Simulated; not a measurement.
## Electronic structure of C$_{2}$H$_{7}$FOSi in real space

Input file:

```
crystal:
  periodic: [false, false, false]
  atoms:
    - { symbol: C, position_ang: [-0.6999, 0.3786, 1.2183] }
    - { symbol: C, position_ang: [0.415, 0.1654, 0.2497] }
    - { symbol: O, position_ang: [1.2916, -0.7179, 0.9264] }
    - { symbol: Si, position_ang: [-0.0741, -0.3652, -1.494] }
    - { symbol: F, position_ang: [-0.9439, 0.8408, -2.1733] }
    - { symbol: H, position_ang: [-0.3777, 0.8023, 2.1705] }
    - { symbol: H, position_ang: [-1.4235, 1.1655, 0.8113] }
    - { symbol: H, position_ang: [-1.2614, -0.4844, 1.4058] }
    - { symbol: H, position_ang: [0.85376, -0.81936, 1.8085] }
    - { symbol: H, position_ang: [2.1648, -0.7318, 0.468] }
    - { symbol: H, position_ang: [-1.0438, -1.5676, -1.4066] }
    - { symbol: H, position_ang: [1.0667, -0.6712, -2.3051] }
basis:
  gaussian: { orbitals: def2-SVP }
hamiltonian:
  xc: r2scan
relax:
  f_tol: 0.02
  max_steps: 50
output:
  orbitals: {}
```

Command:

```sh
dft run input.yaml --threads 2 --pin off --max-ram 3072MiB --backend cpu --events-out ev --progress --plain --runs-dir out
```

The fields are those of the relaxed geometry.

Computed with an electronic-structure code, RKS r2SCAN/def2-SVP.

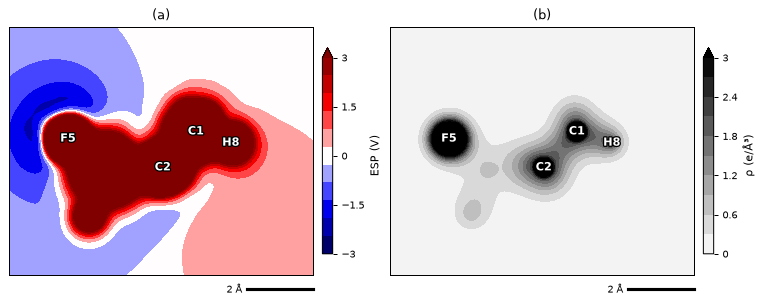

Figure 1. (a) molecular electrostatic potential; (b) total electron density on the plane of atoms C2, C1 and H8.

What do the fields say about this system?

Answer.
- Atoms in the plane: C, F and H.
- C–C (1.48 Å): ρ at the midpoint is about 1.7 e/Å³.
- C–H (1.11 Å): ρ at the midpoint is about 1.8 e/Å³.
- In this plane, outside the dense part of the molecule, the potential is most negative (−2.0 V) near F5.

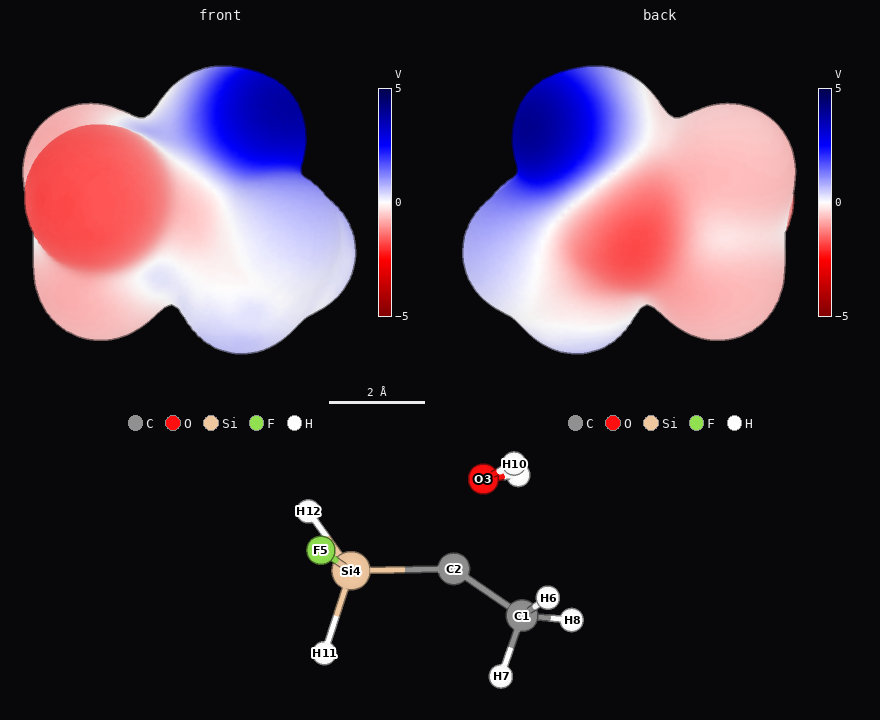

Figure 2. The molecular electrostatic potential painted on the density surface at 0.002 e/bohr³, seen from the front and from behind; red is negative and blue positive. The bare structure is drawn below in the same view.

Which sites attract a positive test charge, and which a negative one?

Answer. A positive charge is drawn to the negative regions and a negative charge to the positive ones. The most negative region (about −1.8 V) lies over C2 and F5, the most positive (about +3.9 V) over H9.

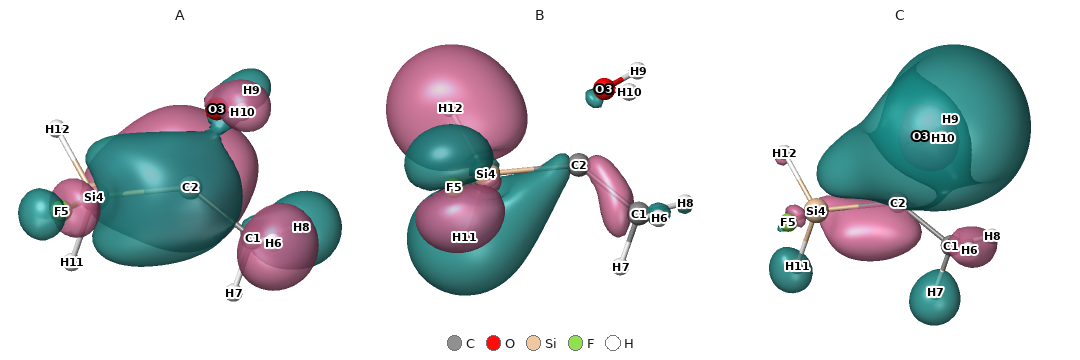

Figure 3. Three frontier orbitals at ±0.08 Å⁻³ᐟ² (teal and pink are the two phases), in no order.

Order the three orbitals by energy and name them.

Answer. B is the HOMO−1 (−7.32 eV). By Hirshfeld shares it lies mainly on Si4 (about 25 %), F5 (about 25 %), H12 (about 25 %) and H11 (about 15 %). A is the HOMO (−3.97 eV). Its weight (Hirshfeld) is mainly on C2 (about 60 %), Si4 (about 15 %) and C1 (about 10 %). C is the LUMO (−0.82 eV). It lies mainly on H10 (about 25 %), H9 (about 20 %), O3 (about 20 %), C2 (about 15 %) and Si4 (about 5 %).

What is the HOMO–LUMO gap?

Answer. 3.15 eV between the orbital energies.

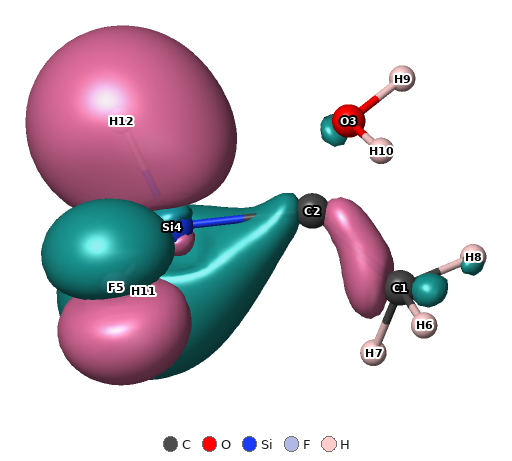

Figure 4. The HOMO−1 at ±0.08 Å⁻³ᐟ² (teal and pink are the two phases), seen at a tilt.

Describe this orbital and give its energy.

Answer. Its weight (Hirshfeld) is mainly on Si4 (about 25 %), F5 (about 25 %), H12 (about 25 %) and H11 (about 15 %). Its energy is −7.32 eV.

Timing: the r2SCAN/def2-SVP relaxation behind this (12 atoms in its input) took 90 s of wall time on 2 threads of Arm Neoverse V1, with a peak memory of 0.17 GiB. The host was shared, so the time is rough. The program was a development build.
